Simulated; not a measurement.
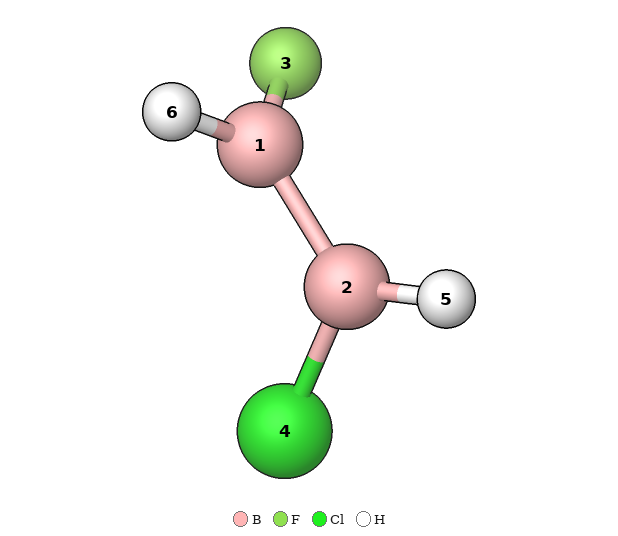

The atoms are numbered. The geometry was computed by an optimisation with PBE0-D4/def2-TZVP. No frequency run is at hand to confirm it as a minimum.

Q: What is the geometry at B1?

A: B1 has 3 neighbours (B2 at 1.69, F3 at 1.33, H6 at 1.21 Å); the arrangement is trigonal planar.

Q: How are the neighbours of atom 2 arranged?

A: B2 has 3 neighbours (B1 at 1.69, Cl4 at 1.75, H5 at 1.19 Å); the arrangement is trigonal planar.

Q: What is the dihedral angle F3–B1–B2–Cl4?

A: 92° in size, that is about perpendicular.

A run of the PBE0-D4/def2-TZVP calculation behind this (6 atoms in its input) took 14 s of wall time on 2 threads of Intel Xeon Platinum 8375C. The host was shared with other jobs. The program was a development build.
